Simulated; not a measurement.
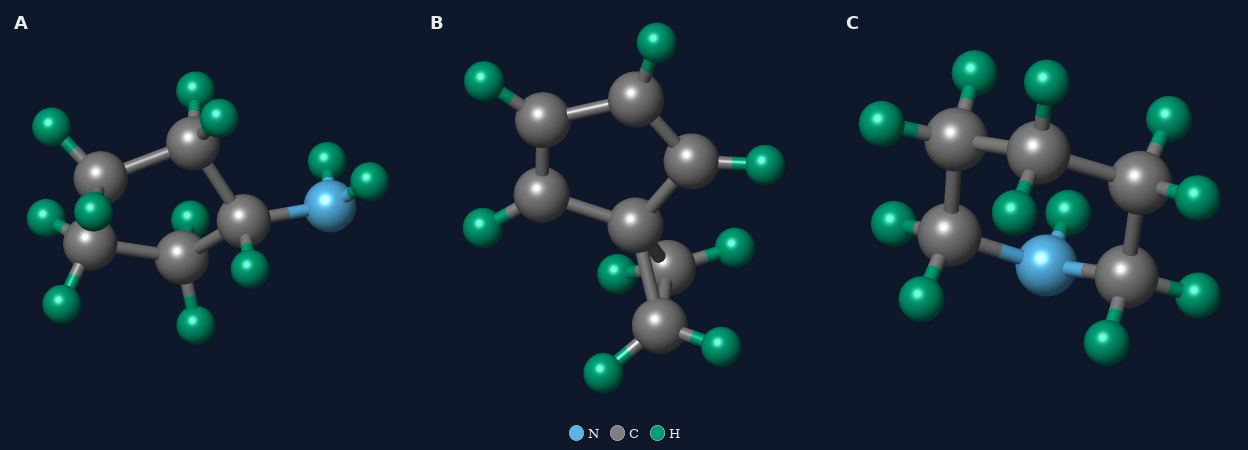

Simulated data, not a measurement (program: the program).

Which panel belongs to which SMILES?
(1) NC1CCCC1
(2) C1=CC2(C=C1)CC2
(3) C1CCNCC1

Answer. A is (1), B is (2), C is (3).

Timing: 3 timed runs behind this took 11 to 20 s of wall time each, on 2 threads of AMD EPYC 7R13, plus one NVIDIA H100 GPU for 2 of the runs. Shared hosts and GPUs; development build.
